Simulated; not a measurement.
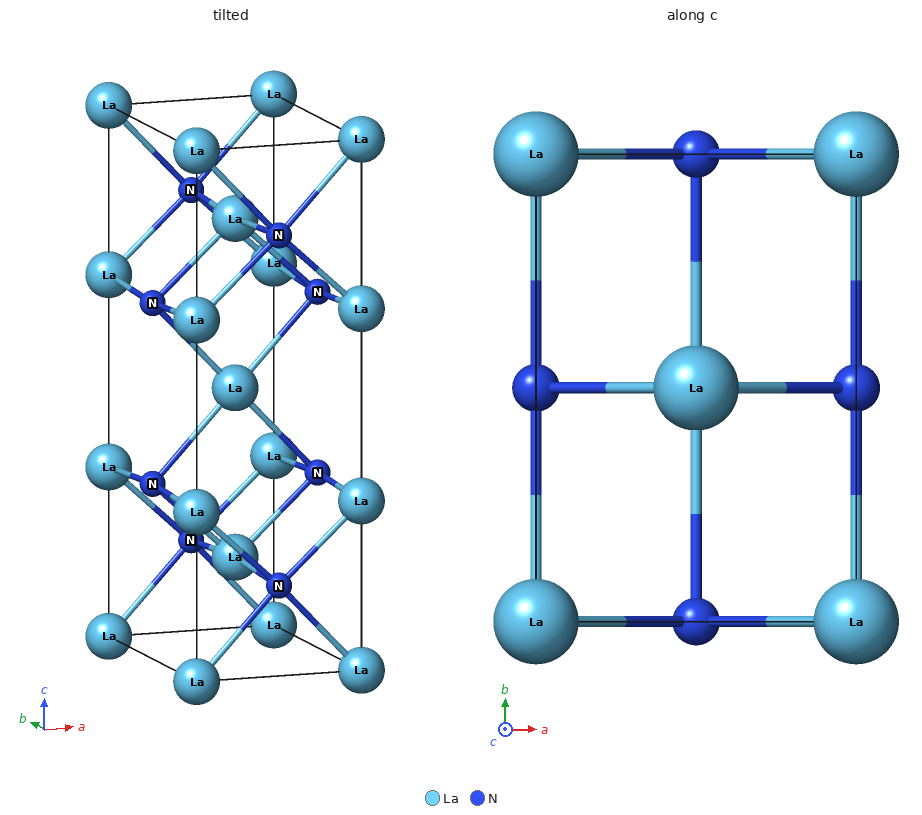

The crystal in a ball-and-stick representation, seen slightly off an axis and along the c axis. The parallelepiped is the conventional unit cell. Cell: a = 3.68 Å, b = 5.38 Å, c = 11.35 Å, α = 90.00°, β = 90.00°, γ = 90.00°.

The model was built from a random cell made by a generator, so it need not be a real form of the compound. Earlier steps of the study may have refined or changed the cell and positions. It was run through an electronic-structure code as a DFT input.

**Caption:**

The solid is La₃N₂. Its lattice is body-centred orthorhombic, its space group Immm (No. 71). With Z = 2, the cell contains 6 La, 4 N. Each La atom is coordinated by four N at about 2.5 to 2.7 Å. About every N there are six La in a distorted octahedral arrangement at about 2.5 to 2.7 Å. The bonds build a three-dimensional framework.

Electronic-structure method: DFT PBE, scalar-relativistic, plane waves, PAW. Parameters: an energy cutoff of 420 eV, k-points about 0.17 Å⁻¹ apart, Gaussian smearing of 0.1 eV, no spin polarisation.

**Metal or not?**

A metal: bands cross the Fermi level.

**Predict the Bader charges.**

La +0.95 to +1.28 e; N -1.75 e.

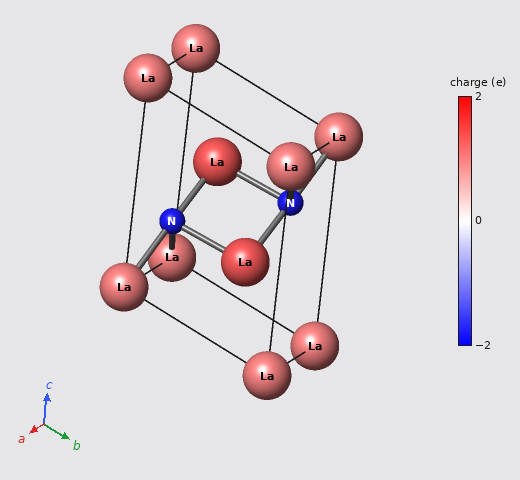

The atoms coloured by those charges. The run's cell of 5 atoms is drawn in a reduced setting, so axes and origin can differ from the first picture.

**Can this geometry be taken as optimised?**

Yes. All forces vanish to within 0.01 eV/Å. The pressure is 0.0 GPa, close to zero.

Timing: the PBE single point behind this (5 atoms in its input) took 90 s (wall time) on one thread of Intel Xeon 6975P-C (Granite Rapids), with a peak memory of 1.4 GiB. Launch command: `dft run input.yaml --threads 1 --pin off --max-ram 2560MiB --backend cpu --events-out ev --progress --plain --runs-dir out`. The host was shared, so the time is rough. The program was a development build.
